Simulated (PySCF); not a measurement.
# C$_{4}$H$_{6}$Br$_{2}$Ge (SMILES C=[CH][Ge]([Br])([Br])[CH]=C): what the fields show

```xyz
13

Ge   -0.4644   -0.3430   -0.4493
C    -0.7636   -0.5647    1.4420
C    -1.4951    0.2645    2.1877
H    -0.3065   -1.4558    1.8902
H    -1.9746    1.1519    1.7605
H    -1.6481    0.0860    3.2576
C     1.3767   -0.3328   -1.0193
C     1.9436    0.6790   -1.6781
H     1.9568   -1.2320   -0.7770
H     1.3810    1.5806   -1.9434
H     2.9946    0.6437   -1.9836
Br   -1.4799    1.6066   -1.1732
Br   -1.4898   -2.1360   -1.4920
```

Geometry: PBE0-D3(BJ)/def2-SVP.

All numbers below come from wB97X-D/def2-SVPD, SCF density, gas phase in PySCF 2.14.0.

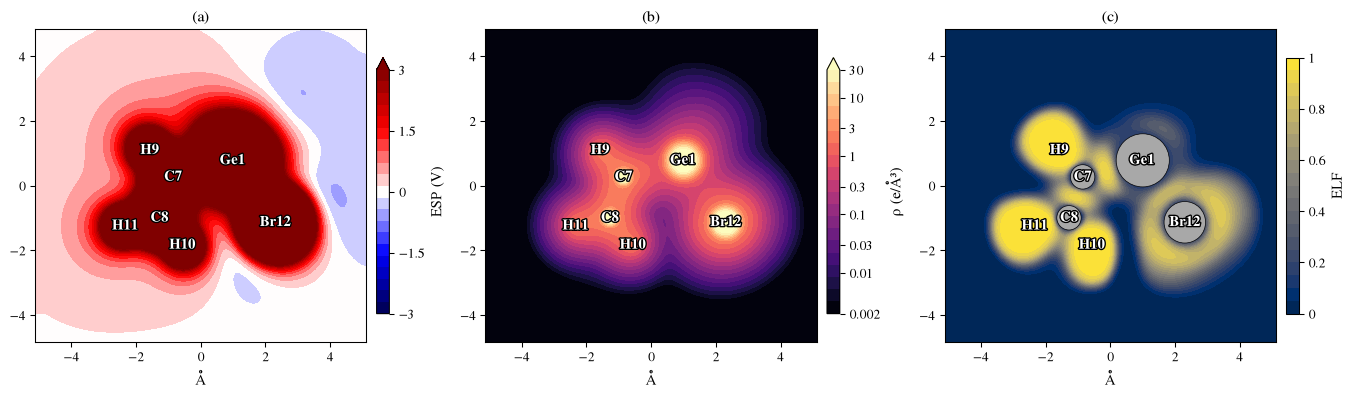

Figure 1. (a) molecular electrostatic potential; (b) total electron density; (c) electron localisation function on the plane of atoms C7, Ge1 and Br12. Grey discs cover the atomic cores in the ELF map.

### Describe what can be read from this map.

- The plane passes through Ge, C, H and Br nuclei.
- C–C (1.33 Å): ρ at the midpoint is about 2.3 e/Å³; the ELF peaks at about 0.90 between the atoms: a multiple bond.
- C–Ge (1.93 Å): the density is about 0.94 e/Å³ at the midpoint; the ELF peaks at about 0.95 in the valence shell of C, 0.7 Å from its nucleus, and is about 0.75 at the midpoint.
- Ge–Br (2.31 Å): the density is about 0.66 e/Å³ at the midpoint; the ELF peaks at about 0.80 in the valence shell of Br, 1.0 Å from its nucleus, and is about 0.75 at the midpoint.
- C–H (1.10 Å): the density is about 2 e/Å³ at the midpoint; the ELF climbs to about 1 towards the hydrogen, as it does in any bond to H (a covalent bond by its length).
- The ELF also peaks beside Br12, away from the bonds: lone-pair regions.
- In this plane, outside the dense part of the molecule, the potential is most negative (−0.5 V) near Br12.

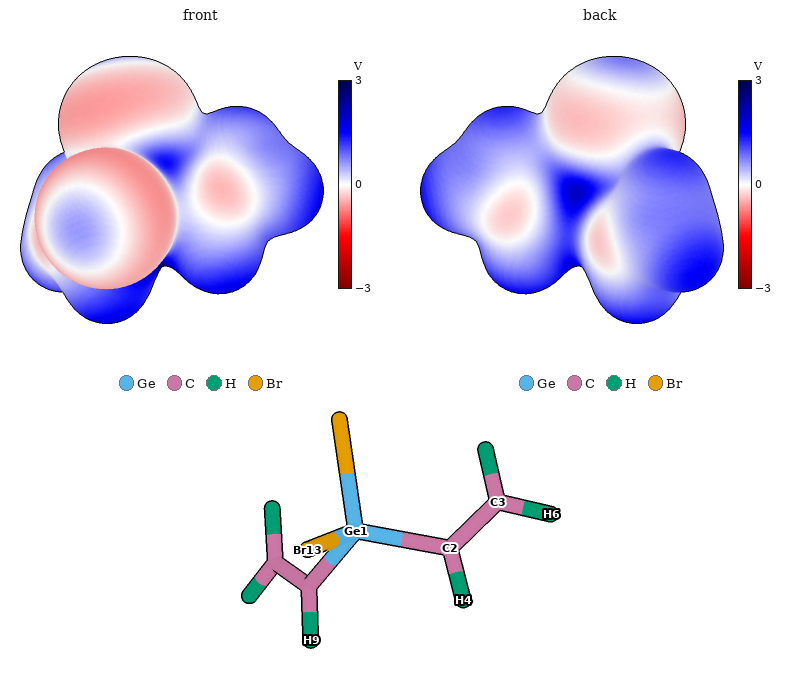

Figure 2. The molecular electrostatic potential painted on the density surface at 0.004 e/bohr³, seen from the front and from behind; the colour scale runs from red (negative) to blue (positive). The bare structure is drawn below in the same view.

### Which sites attract a positive test charge, and which a negative one?

A positive charge is drawn to the negative regions and a negative charge to the positive ones. The most negative region (about −0.6 V, or −14 kcal/mol for a unit charge) lies over Br13, the most positive (about +2.3 V, or +53 kcal/mol for a unit charge) over Ge1. Br12 shows a σ-hole: about +0.7 V, or +16 kcal/mol for a unit charge at the tip opposite its bond, against about −0.3 V on its flanks. Br13 shows a σ-hole: about +0.6 V, or +14 kcal/mol for a unit charge at the tip opposite its bond, against about −0.6 V, or −14 kcal/mol for a unit charge on its flanks.

Run time: the TDDFT wB97X-D/def2-SVPD run behind this (13 atoms in its input) needed 8.9 min (wall time) on one thread of Arm Neoverse V1, with a peak memory of 1.5 GiB. The host was shared with other jobs.
